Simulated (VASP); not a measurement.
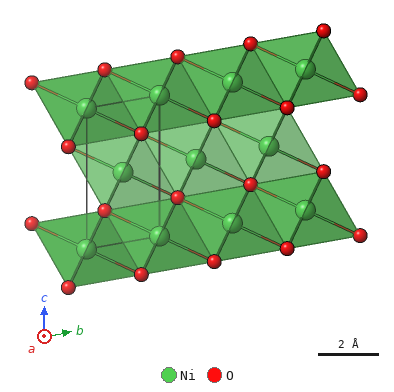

This is the input geometry for a relaxation of solid NiO (a generated structure, set up in R-3m). The picture is a polyhedral view of the reduced cell, repeated 1 × 3 × 1 with one cell outlined, seen along the a axis. Lengths and directions refer to the drawn axes.

The run lets cell and atoms move.

The calculation used VASP 6.6.1, Kohn-Sham DFT of a periodic cell, PBEsol, DFT+U, VASP PAW PBE potentials, recommended.

Input file:
```
  ALGO = Fast
  EDIFF = 1E-7
  EDIFFG = -0.002
  ENCUT = 520
  GGA = PS
  IBRION = 2
  ISIF = 3
  ISMEAR = 0
  ISPIN = 2
  LASPH = T
  LCHARG = F
  LDAU = T
  LDAUJ = 0 0
  LDAUL = 2 -1
  LDAUPRINT = 1
  LDAUTYPE = 2
  LDAUU = 6.2 0
  LMAXMIX = 4
  LORBIT = 11
  LREAL = F
  LWAVE = F
  MAGMOM = 2 -2 0 0
  NELM = 150
  NSW = 80
  PREC = Accurate
  SIGMA = 0.02
```

Launched with:
```bash
cat potpaw_PBE.64/Ni/POTCAR potpaw_PBE.64/O/POTCAR > POTCAR
mpirun -np 1 vasp_std > vasp.out
```

The structure:
```
CELL_PARAMETERS angstrom
0.00000 1.66062 4.66161
-1.43814 -0.83031 4.66161
1.43814 -0.83031 4.66161
ATOMIC_POSITIONS crystal
Ni 0.50000 0.50000 0.50000
Ni 0.00000 0.00000 0.00000
O 0.25000 0.25000 0.25000
O 0.75000 0.75000 0.75000
```

### What does the optimiser find from here?

After 7 geometry steps the energy has fallen by 28.3 meV per cell of the calculation. All forces vanish by symmetry, so only the cell relaxes. The pressure goes from 7.76 to 0.00 GPa. No atom moves by more than 0.005 Å relative to the cell. The volume changes by +3.5 %, with a = b 2.876 → 2.904 Å (+1.0 %), c 4.949 → 5.022 Å (+1.5 %). Some distances before and after: Ni–O 2.029 → 2.052 Å. The space group (tolerance 0.01 Å) goes from R-3m (No. 166) to Fm-3m (No. 225).

The end point in the same view:

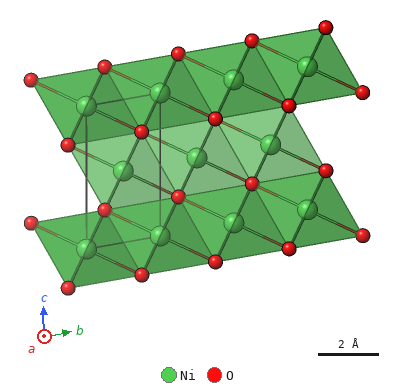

Time and hardware: the PBEsol+U cell relaxation behind this (4 atoms in its input) took 26 min of wall time on one MPI rank of Intel Xeon 6975P-C (Granite Rapids). The host was shared with other jobs, which can slow a run.
